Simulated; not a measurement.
# A look at 57SiO₂–27Al₂O₃–16BaO (mol %) glass

A 57SiO₂–27Al₂O₃–16BaO (mol %) glass at 3.22 g/cm³. 149 atoms were melted at 4000 K with the pair potential of Pedone and co-workers (2006) and cooled to 300 K at 25 K/ps. After that the atoms were relaxed with PBE in the fixed cell. At this density PBE finds a pressure of 1.6 GPa: the cell would rather grow. The frame is the periodic cell; solids at its faces reach over the edge.

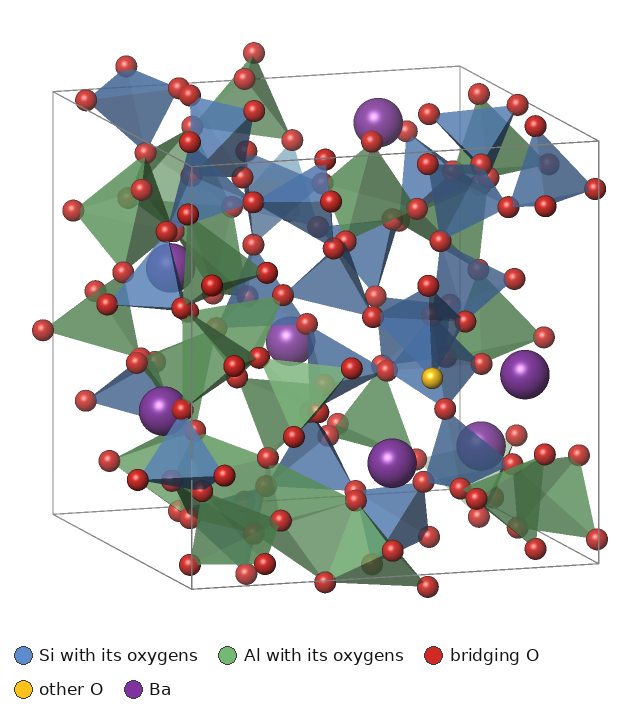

Each solid has a Si or Al atom inside and that atom's oxygens at its corners. 92 of the 93 oxygens (red) bridge: they belong to two or more such atoms. The other 1 (yellow) don't. Of the 118 pairs of neighbouring polyhedra, 112 share a corner and 6 an edge.

Unless a measurement is named, the values are calculated.

Cost of the run (relaxation of atoms, PBE, Ba7Al24Si25O93, 149 atoms, k-mesh 1×1×1, cutoff 420 eV): 2.6 min of wall time on 8 threads of Intel Xeon Platinum 8581C at 2.30GHz (Emerald Rapids), shared host.
